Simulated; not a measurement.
**Y2COS MXene monolayer in a perpendicular field**

What dipole does a perpendicular field induce in the Y2COS MXene monolayer? A positive field points along +c.

Main program and level: unnamed code; plane-wave DFT, PBE-D3(BJ), built-in PAW.

### Step 1. The starting structure

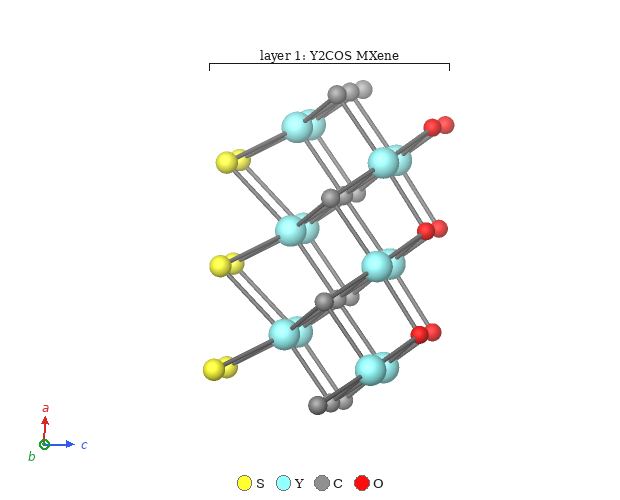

The cell as given, from the side, with the c axis across the page (sulfur yellow, yttrium teal, carbon grey, oxygen red). 3×2×1 cells are drawn. Some periodic images of atoms are drawn too.

The cell holds 5 atoms: 1 S, 2 Y, 1 C and 1 O. Its edges and angles: a = 3.478 Å, b = 3.478 Å, c = 42.797 Å, α = 90.0°, β = 90.0°, γ = 120.0°. Vacuum lies along c.

### Step 2. Relaxing the slab

The starting cell is a guess, so the in-plane lattice and the atoms are relaxed first, with the slab cut off from its images along the normal.

The input, input.yaml:

```yaml
crystal:
  lattice:
    - [3.47776, 0.0, 0.0]
    - [-1.73888, 3.0118285083, 0.0]
    - [0.0, 0.0, 42.7972203109]
  atoms:
    - { symbol: S, position: [0.3333333333, 0.6666666667, 0.4311027648] }
    - { symbol: "Y", position: [0.6666666667, 0.3333333333, 0.4753503205] }
    - { symbol: C, position: [0.0, 0.0, 0.5074138852] }
    - { symbol: "Y", position: [0.3333333333, 0.6666666667, 0.5394774499] }
    - { symbol: O, position: [0.6666666667, 0.3333333333, 0.5688972352] }
  periodic: [true, true, false]
kpoints:
  mp_grid: { grid: [12, 12, 1] }
hamiltonian:
  xc: pbe
  dispersion: d3bj
scf:
  occupations: { method: fermi_dirac, width: 0.05 }
  convergence: { dr2_threshold: 1.0e-09 }
relax:
  f_tol: 0.004
  max_steps: 90
  cell: {}
output:
  write_potential: true
  write_density: true
  volumetric_format: npy
```

Launch:

```console
$ dft run input.yaml --threads 2 --pin off --max-ram 3072MiB --backend cpu --events-out ev --progress --plain --runs-dir out
```

Numbers of over 12 decimals in the logs are rounded to 6 here.

Output:

```text
Warning: relax.cell: scf.convergence.dr2_threshold = 1e-9 eV is looser than the 1.97846156914e-10 eV advised for a relaxation that steers and ends on the stress (1e-10 eV for each atom of the cell: 5, times the square of relax.cell.stress_2d_tol = 0.05 N/m over 15.9 Å (the atoms' height at the walk's start and 5 Å past either face), 3.145e-2 GPa, over a crystal's default 0.05). What an SCF threshold leaves in a stress goes as its square root, and in the free energy as the threshold itself, and one threshold admits the most on a small cell: [figures from the program's tests cut] Set scf.convergence.dr2_threshold to 1.97846156914e-10 eV or tighter. [rest of the remark cut]
Engine: dft, x86_64-unknown-linux-gnu
Pseudopotentials: kind: paw
Pseudopotential: S, paw, valence charge 6, recommended cutoff 420 eV (normal), S.paw
Pseudopotential: Y, paw, valence charge 11, recommended cutoff 420 eV (normal), Y.paw
Pseudopotential: C, paw, valence charge 4, recommended cutoff 420 eV (normal), C.paw
Pseudopotential: O, paw, valence charge 6, recommended cutoff 420 eV (normal), O.paw
Functional definition: PBE
  parameter kappa = 0.804
  parameter beta = 0.066725
  exchange = pbe_x(kappa = kappa, mu = beta*pi^2/3)
  correlation = pbe_c(beta = beta)
Crystal: 5 atoms, lattice volume = 448.276 Å³
Basis set: ecut = 420 eV, 8717 PW (Γ), exchange–correlation on 48×48×576 points (8 copies of the dense FFT grid, shifted against one another)
Bands: 24, of which v1, the nominal top of the filled ones, is band 19 counted from 1 (18 counted from 0)
Symmetry: 6 space group operations
Space group: P3m1 (ITA 156), of the structure as read, at distance tolerance 7.7e-5 Å
k-points: 19 of 144 (time reversal used)
Non-local potential: S, projectors of the file, l = 0: 2, l = 1: 2, l = 2: 2
Non-local potential: Y, projectors of the file, l = 0: 3, l = 1: 2, l = 2: 2, l = 3: 1
Non-local potential: C, projectors of the file, l = 0: 2, l = 1: 2, l = 2: 1
Non-local potential: O, projectors of the file, l = 0: 2, l = 1: 2, l = 2: 1
PAW form: soft (Blöchl's): semilocal exchange-correlation on the pseudo side does not see the compensation charge
PAW one-centre angular grid: S, 110 points (default); XC on 64 Gauss nodes
PAW one-centre angular grid: Y, 590 points (default); XC on 64 Gauss nodes
PAW one-centre angular grid: C, 110 points (default); XC on 64 Gauss nodes
PAW one-centre angular grid: O, 110 points (default); XC on 64 Gauss nodes
Initial density: superposition of atomic densities (neutral atoms: chi_scale 0, normalization atom), corrected by the library's trained network
Initial wavefunctions: pseudopotential atomic-orbital guess
Functional: x = pbe(κ = 0.804, μ = 0.219515), c = pbe(β = 0.066725)
SCF iter   1: F=—  HF=-9421.217477 eV  |F-HF|=—  |Δ(HF+E_count)|=         —  Δρ=1.63e-2  dr2=2.01e1  ethr=1.77e-3  ⟨swp⟩=11.9  Hψ=3483  notcnv=0
preconditioner: auto → LDOS  [metal: Δε(μ)=0.027 eV  Ē_g=13.697 eV  σ=0.050 eV  W_gap=0.13  n_scr=24 (ndim 8)  ℏωp=10.2 eV  f_vac=0.782  D(μ)=4.61/eV (n_scr^D=18)  β→1.0]
SCF iter   2: F=—  HF=-9420.938849 eV  |F-HF|=—  |Δ(HF+E_count)|=   2.79e-1  Δρ=1.03e-2  dr2=8.18e-1  ethr=1.77e-3  ⟨swp⟩=3.9  Hψ=982  notcnv=0
SCF iter   3: F=—  HF=-9420.850680 eV  |F-HF|=—  |Δ(HF+E_count)|=   8.82e-2  Δρ=4.08e-3  dr2=1.95e-1  ethr=1.77e-3  ⟨swp⟩=2.2  Hψ=623  notcnv=0
SCF iter   4: F=—  HF=-9420.835607 eV  |F-HF|=—  |Δ(HF+E_count)|=   1.51e-2  Δρ=1.09e-3  dr2=1.40e-2  ethr=5.13e-4  ⟨swp⟩=2.9  Hψ=859  notcnv=0
SCF iter   5: F=—  HF=-9420.833899 eV  |F-HF|=—  |Δ(HF+E_count)|=   1.71e-3  Δρ=4.04e-4  dr2=1.48e-3  ethr=3.69e-5  ⟨swp⟩=3.1  Hψ=959  notcnv=0
SCF iter   6: F=—  HF=-9420.834053 eV  |F-HF|=—  |Δ(HF+E_count)|=   1.54e-4  Δρ=1.15e-4  dr2=9.23e-5  ethr=3.89e-6  ⟨swp⟩=2.5  Hψ=767  notcnv=0
SCF iter   7: F=—  HF=-9420.834074 eV  |F-HF|=—  |Δ(HF+E_count)|=   2.09e-5  Δρ=4.78e-5  dr2=1.27e-5  ethr=2.43e-7  ⟨swp⟩=3.5  Hψ=1101  notcnv=0
SCF iter   8: F=—  HF=-9420.834070 eV  |F-HF|=—  |Δ(HF+E_count)|=   3.84e-6  Δρ=9.65e-6  dr2=6.41e-7  ethr=3.35e-8  ⟨swp⟩=2.8  Hψ=936  notcnv=0
SCF iter   9: F=—  HF=-9420.834222 eV  |F-HF|=—  |Δ(HF+E_count)|=   1.52e-4  Δρ=4.56e-6  dr2=2.70e-7  ethr=1.69e-9  ⟨swp⟩=3.4  Hψ=1018  notcnv=0
SCF iter  10: F=—  HF=-9420.834222 eV  |F-HF|=—  |Δ(HF+E_count)|=   1.92e-7  Δρ=2.04e-6  dr2=4.25e-8  ethr=7.09e-10  ⟨swp⟩=2.2  Hψ=666  notcnv=0
SCF iter  11: F=—  HF=-9420.834222 eV  |F-HF|=—  |Δ(HF+E_count)|=   5.64e-8  Δρ=8.04e-7  dr2=6.77e-9  ethr=1.12e-10  ⟨swp⟩=2.8  Hψ=901  notcnv=0
SCF iter  12: F=-9420.834222 eV  HF=-9420.834222 eV  |F-HF|=1.62e-8  |Δ(HF+E_count)|=   3.54e-8  Δρ=2.67e-7  dr2=8.99e-10  ethr=2.63e-12  ⟨swp⟩=10.5  Hψ=4173  notcnv=0
SCF 1 converged in 12 iterations: F = -9420.834222 eV  dr2 = 8.99e-10
  greatest PAW one-centre occupation: 0.993 electrons in one spin orbital (limit 2), on the Y atom at site 3 (counted from 0), in its partial waves of l = 0
relax step   1: F+E_penalty+E_count = -9420.83422219 eV  Δ(F+E_penalty+E_count) = +0.000e0 eV  max|allowed force component| = 5.430e0 eV/Å  Δτ_max = 0.0000 Å  P = +4.304 N/m  Ω = 448.276 Å³  fix = [c, alpha, beta]  reactions: c +0.000 N/m  (12 SCF iters, accepted)
Crystal: 5 atoms, lattice volume = 451.129 Å³
Basis set: ecut = 420 eV, 8813 PW (Γ), exchange–correlation on 48×48×576 points (8 copies of the dense FFT grid, shifted against one another)
Initial density: handed on by an earlier stage of this run
Initial wavefunctions: those handed on with the density
SCF iter   1: F=—  HF=-9422.565461 eV  |F-HF|=—  |Δ(HF+E_count)|=         —  Δρ=2.04e-2  dr2=7.75e0  ethr=3.10e-3  ⟨swp⟩=18.2  Hψ=3534  notcnv=0
preconditioner: auto → LDOS  [metal: Δε(μ)=0.050 eV  Ē_g=14.028 eV  σ=0.050 eV  W_gap=0.24  n_scr=24 (ndim 8)  ℏωp=10.2 eV  f_vac=0.779  D(μ)=3.45/eV (n_scr^D=16)  β→1.0]
SCF iter   2: F=—  HF=-9422.237907 eV  |F-HF|=—  |Δ(HF+E_count)|=   3.28e-1  Δρ=1.34e-2  dr2=4.80e0  ethr=3.10e-3  ⟨swp⟩=4.4  Hψ=1089  notcnv=0
SCF iter   3: F=—  HF=-9422.044894 eV  |F-HF|=—  |Δ(HF+E_count)|=   1.93e-1  Δρ=5.03e-3  dr2=4.47e-1  ethr=3.10e-3  ⟨swp⟩=3.7  Hψ=1000  notcnv=0
SCF iter   4: F=—  HF=-9422.018736 eV  |F-HF|=—  |Δ(HF+E_count)|=   2.62e-2  Δρ=2.39e-3  dr2=5.33e-2  ethr=1.18e-3  ⟨swp⟩=2.3  Hψ=608  notcnv=0
SCF iter   5: F=—  HF=-9422.016136 eV  |F-HF|=—  |Δ(HF+E_count)|=   2.60e-3  Δρ=7.59e-4  dr2=2.43e-2  ethr=1.40e-4  ⟨swp⟩=3.2  Hψ=874  notcnv=0
SCF iter   6: F=—  HF=-9422.016077 eV  |F-HF|=—  |Δ(HF+E_count)|=   5.89e-5  Δρ=2.35e-4  dr2=2.24e-3  ethr=6.39e-5  ⟨swp⟩=1.2  Hψ=558  notcnv=0
[...]
[... from here on, the SCF cycles and remarks between the steps are left out ...]
relax step   4: F+E_penalty+E_count = -9422.40585883 eV  Δ(F+E_penalty+E_count) = -5.518e-2 eV  max|allowed force component| = 2.273e-1 eV/Å  Δτ_max = 0.0436 Å  P = +0.678 N/m  Ω = 476.857 Å³  energy of the carried Pulay correction = -6.470e-3 eV  fix = [c, alpha, beta]  reactions: c +0.000 N/m  (11 SCF iters, accepted)
relax step   5: F+E_penalty+E_count = -9422.40864504 eV  Δ(F+E_penalty+E_count) = -2.786e-3 eV  max|allowed force component| = 1.458e-1 eV/Å  Δτ_max = 0.0119 Å  P = +0.266 N/m  Ω = 479.555 Å³  energy of the carried Pulay correction = -7.061e-3 eV  fix = [c, alpha, beta]  reactions: c +0.000 N/m  (10 SCF iters, accepted)
relax step   6: F+E_penalty+E_count = -9422.41019769 eV  Δ(F+E_penalty+E_count) = -1.553e-3 eV  max|allowed force component| = 3.530e-2 eV/Å  Δτ_max = 0.0097 Å  P = -0.074 N/m  Ω = 481.441 Å³  energy of the carried Pulay correction = -7.471e-3 eV  fix = [c, alpha, beta]  reactions: c -0.000 N/m  (10 SCF iters, accepted)
relax step   7: F+E_penalty+E_count = -9422.41041323 eV  Δ(F+E_penalty+E_count) = -2.155e-4 eV  max|allowed force component| = 1.687e-2 eV/Å  Δτ_max = 0.0039 Å  P = +0.053 N/m  Ω = 480.876 Å³  energy of the carried Pulay correction = -7.349e-3 eV  fix = [c, alpha, beta]  reactions: c +0.000 N/m  (8 SCF iters, accepted)
relax step   8: F+E_penalty+E_count = -9422.41041249 eV  Δ(F+E_penalty+E_count) = +7.365e-7 eV  max|allowed force component| = 4.785e-4 eV/Å  Δτ_max = 0.0016 Å  P = +0.001 N/m  Ω = 481.031 Å³  energy of the carried Pulay correction = -7.382e-3 eV  fix = [c, alpha, beta]  reactions: c +0.000 N/m  (8 SCF iters, accepted)
relax step   9: F+E_penalty+E_count = -9422.42182497 eV  Δ(F+E_penalty+E_count) = -1.141e-2 eV  max|allowed force component| = 1.059e-3 eV/Å  Δτ_max = 0.0000 Å  P = +0.187 N/m  Ω = 481.031 Å³  fix = [c, alpha, beta]  reactions: c +0.000 N/m  stress off target by 1.87e-1 N/m on what of the cell is left free  SCF on the basis re-selected at this cell (its energy is not comparable with the rows above)  (7 SCF iters)
relax step  10: F+E_penalty+E_count = -9422.42175254 eV  Δ(F+E_penalty+E_count) = +7.243e-5 eV  max|allowed force component| = 3.973e-4 eV/Å  Δτ_max = 0.0045 Å  P = +0.017 N/m  Ω = 482.169 Å³  energy of the carried Pulay correction = -2.444e-4 eV  fix = [c, alpha, beta]  reactions: c +0.000 N/m  (9 SCF iters, accepted)
iter 1 solved again at ethr=2.39e-7 eV; its pass at ethr=3.10e-3 eV (dr2=9.07e-5 eV) is discarded
SCF iter   1: F=—  HF=-9422.421699 eV  |F-HF|=—  |Δ(HF+E_count)|=         —  Δρ=1.15e-5  dr2=6.58e-8  ethr=2.39e-7  ⟨swp⟩=5.3  Hψ=5297  notcnv=0
eigensolver tolerance schedule: the retry pair's looser diagonalisation over-reported the residual by 1376.54 of it (diagonalisation noise at 0.12 of the residual, at the tolerance the schedule requests for it); recorded, not acted on — ethr = c·dr2/N_el stays at c = 1.0e-1
preconditioner: auto → LDOS  [metal: Δε(μ)=0.021 eV  Ē_g=8.154 eV  σ=0.050 eV  W_gap=0.11  n_scr=24 (ndim 8)  ℏωp=7.9 eV  f_vac=0.787  D(μ)=4.65/eV (n_scr^D=16)  β→1.0]
SCF iter   2: F=—  HF=-9422.422033 eV  |F-HF|=—  |Δ(HF+E_count)|=   3.34e-4  Δρ=4.70e-6  dr2=7.53e-8  ethr=1.73e-10  ⟨swp⟩=4.9  Hψ=1565  notcnv=0
SCF iter   3: F=—  HF=-9422.422027 eV  |F-HF|=—  |Δ(HF+E_count)|=   6.25e-6  Δρ=1.06e-6  dr2=2.46e-9  ethr=1.73e-10  ⟨swp⟩=2.0  Hψ=658  notcnv=0
SCF iter   4: F=-9422.422033 eV  HF=-9422.422033 eV  |F-HF|=1.68e-7  |Δ(HF+E_count)|=   6.13e-6  Δρ=2.97e-7  dr2=4.27e-10  ethr=2.63e-12  ⟨swp⟩=18.9  Hψ=4539  notcnv=0
SCF 11 converged in 4 iterations: F = -9422.422033 eV  dr2 = 4.27e-10
relax step  11: F+E_penalty+E_count = -9422.42203303 eV  Δ(F+E_penalty+E_count) = -2.805e-4 eV  max|allowed force component| = 4.067e-4 eV/Å  Δτ_max = 0.0000 Å  P = +0.018 N/m  Ω = 482.169 Å³  fix = [c, alpha, beta]  reactions: c +0.000 N/m  stress off target by 1.83e-2 N/m on what of the cell is left free  SCF on the basis re-selected at this cell (its energy is not comparable with the rows above)  (4 SCF iters)
basis re-selected at this cell: Δ(F+E_penalty+E_count) = -2.805e-4 eV, ΔP = +0.002 N/m vs the last step (what re-selecting the basis moved, of the pressure what is left beyond the Pulay correction that the steps carried, after the strain that the cell walked since its last selection, with what the two solves' SCF thresholds leave and, on support functions, any second-order correction that the steps lacked; it is no m [...]
WARN: The output density's exchange-correlation potential varies sharply where the density is thin. Do not read a vacuum level from v_tot or v_xc, or from such a field of the output density. On a cell that repeats whose density bears no net charge and no dipole along the vacuum's axis use v_es (v_loc + v_h of the components); under efield.dipole_correction with no amplitude use v_es + v_field, which holds any externa [...]
SCF converged after 4 iterations
Free energy (F): -9422.422033 eV
Harris-Foulkes:  -9422.422033 eV  (|F-HF|=1.68e-7)
Internal energy: -9422.384992 eV  (E = F + TS)
E sigma→0 (E₀):  -9422.403513 eV
Entropy (-TS):   -0.037041 eV (-7.408 meV/atom)
Fermi energy:    -6.000041 eV
--- Per-component energies (eV) ---
  E_band       = -739.747529
  E_kinetic    = 978.468603
  E_local      = -98779.601350  (includes V_loc(G=0)·N_el)
  E_nonlocal   = 203.280108
  E_hartree    = 48825.414983
  E_xc         = -566.616066
  E_vxc        = -640.428594  (∫ρ·V_xc dr)
  E_paw        = -6507.136598  (= ΣΔE_a)
  E_vpaw       = -152.298608  (= ΣTr[D̂ρ^β])
  E_aug_tail   = 0.002439  (compensation charges beyond the density's cutoff)
  E_ewald      = 46424.800709
  E_disp       = -0.997821  (pairwise vdW)
  E_smearing   = -0.037041  (= −TS)
  E_closure    = -0.000000  (closes the sum)
  Σ components = -9422.422033   (vs F -9422.422033, Δ=0.00e0)
--- Forces (eV/Å), atoms counted from 1 ---
  atom   1  S      0.00000000    -0.00000000     0.00040740
  atom   2  Y      0.00000000     0.00000000    -0.00006533
  atom   3  C      0.00000000     0.00000000    -0.00012427
  atom   4  Y      0.00000000     0.00000000    -0.00014384
  atom   5  O      0.00000000    -0.00000000    -0.00007035
  max |Σ_I F_I| component: 3.60e-6 eV/Å
--- 2D stress c σ (N/m, compression-positive) ---
        0.018331       0.000000      -0.000000
        0.000000       0.018331      -0.000000
       -0.000000      -0.000000       0.000000
  P = ½ c Tr σ = 0.0183 N/m
--- Band table (eV; the first three rows and the last of 19) ---
  k-point 0: bands = [... 15 lower, -6.7873, -6.7873, -6.0587, -5.0785, -5.0785, -2.1402, -1.8341, -1.8122, ... 1 higher]
  k-point 1: bands = [... 15 lower, -7.0282, -6.7701, -5.8603, -5.4418, -5.2016, -2.1496, -1.8696, -1.7281, ... 1 higher]
  k-point 2: bands = [... 15 lower, -7.2986, -6.7432, -6.2744, -5.6538, -5.4601, -2.4711, -1.6163, -1.5597, ... 1 higher]
  k-point 18: bands = [... 15 lower, -7.7569, -7.4345, -7.1421, -6.6940, -6.3367, -2.0703, -1.1141, -0.9719, ... 1 higher]
  the weakly bound empty levels are not read free of the cell's end (no_gap_told)
--- Relaxed structure (9 steps of the walk, 9 accepted, 2 SCFs on fresh bases) ---
  F+E_penalty+E_count = -9422.42203303 eV   max|allowed force component| = 4.067e-4 eV/Å   (the final SCF, on the basis selected at the relaxed cell)
  cell:  # Å, volume = 482.1689 Å³
    - [3.606837, 0, 0]
    - [-1.803418, 3.123612, 0]
    - [0, 0, 42.7972203109]
  atoms:
    - { symbol: S, position: [0.333333, 0.666667, 0.434869] }
    - { symbol: Y, position: [0.666667, 0.333333, 0.473023] }
    - { symbol: C, position: [-2.2471641596386985e-18, 0, 0.504947] }
    - { symbol: Y, position: [0.333333, 0.666667, 0.546634] }
    - { symbol: O, position: [0.666667, 0.333333, 0.562769] }
```

The job ended after 92 s (2 threads of Intel Xeon Platinum 8488C (Sapphire Rapids), shared host; peak memory 0.79 GiB).

Relaxation path:

```
step  energy less that of the first step (eV)  largest force component (eV/Å)  volume (Å³)
   1                                   0.0000                          5.4295       448.28
   2                                  -1.1820                          2.5768       451.13
   3                                  -1.5165                          0.6805       465.17
   4                                  -1.5716                          0.2273       476.86
   5                                  -1.5744                          0.1458       479.55
   6                                  -1.5760                          0.0353       481.44
   7                                  -1.5762                          0.0169       480.88
   8                                  -1.5762                          0.0005       481.03
  9*                                  -1.5876                          0.0011       481.03
  10                                  -1.5875                          0.0004       482.17
 11*                                  -1.5878                          0.0004       482.17
```

Relaxation steps marked * repeat the geometry before them on a plane-wave basis chosen anew for their cell, so energy and pressure can jump there.

Forces are held to the 6 operations that the run works with; a distortion that breaks them can't arise in this run.

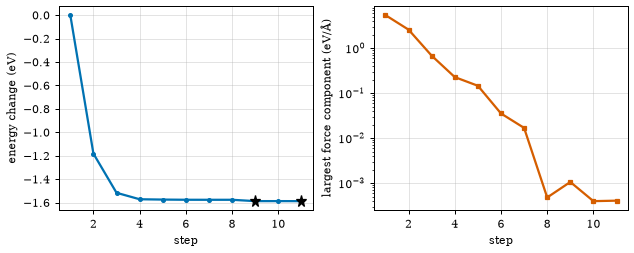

Energy and largest force along the relaxation. Stars mark steps on a basis chosen anew.

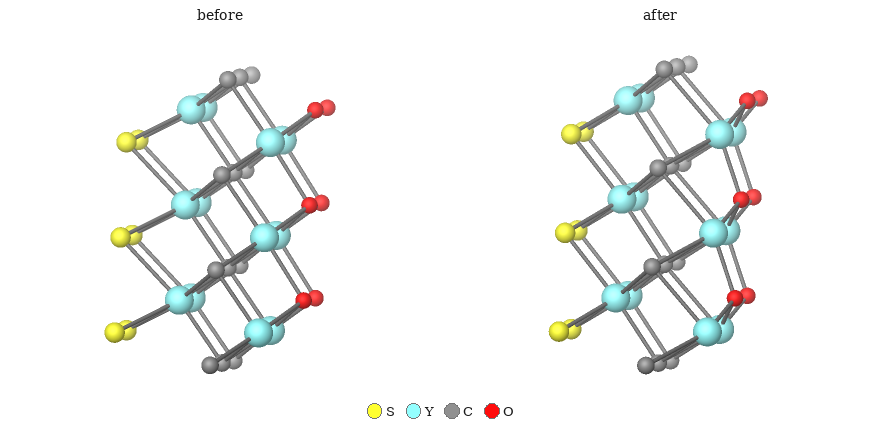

The structure before and after the relaxation, drawn at the same scale.

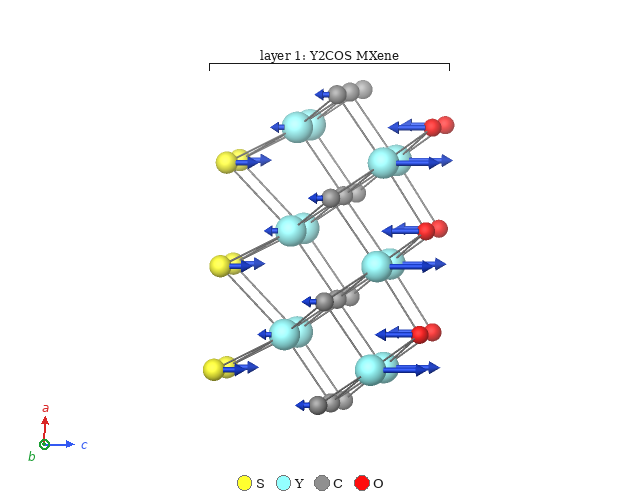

Displacements in the relaxation, exaggerated, measured against the changing cell; the longest in the cell stands for 0.31 Å. 3×2×1 cells are drawn. Some periodic images of atoms are drawn too.

```
cell as run  before  after  change
      a (Å)   3.478  3.607  +3.7 %
      b (Å)   3.478  3.607  +3.7 %
```

The atoms that moved most (Å, along periodic axes as changes of fractional coordinates times the final cell, across vacuum about the mean position):

```
atom     dx     dy      dz  length
  Y4  0.000  0.000   0.306   0.306
  O5  0.000  0.000  -0.262   0.262
  S1  0.000  0.000   0.161   0.161
  C3  0.000  0.000  -0.106   0.106
  Y2  0.000  0.000  -0.100   0.100
```

Final coordinates:

```xyz
5
Lattice="3.6068 0.0000 0.0000 -1.8034 3.1236 0.0000 0.0000 0.0000 42.7972" Properties=species:S:1:pos:R:3
S     0.0000    2.0824   18.6112
Y     1.8034    1.0412   20.2441
C     0.0000    0.0000   21.6103
Y     0.0000    2.0824   23.3944
O     1.8034    1.0412   24.0850
```

Numbers from this step:

| Property | Result |
| --- | --- |
| energy at zero smearing | -9422.4035 eV |

The lattice constant a goes from 3.478 to 3.607 Å.

[end of part 1 of 2]

[Logs are printed without paths, hosts, clocks, repeated set-up lines and the standing remarks that a program may print on its own settings, such as how far it seeks lower states.]

[Hosts, paths, dates, database ids (printed as entryN), source tags and the programs' standing remarks are cut or masked in the printed files.]

[Maps of the electrostatic potential energy from the program leave out the sawtooth potential of an applied field or a dipole correction, so their vacuum need not be flat; planar profiles and work functions include it.]
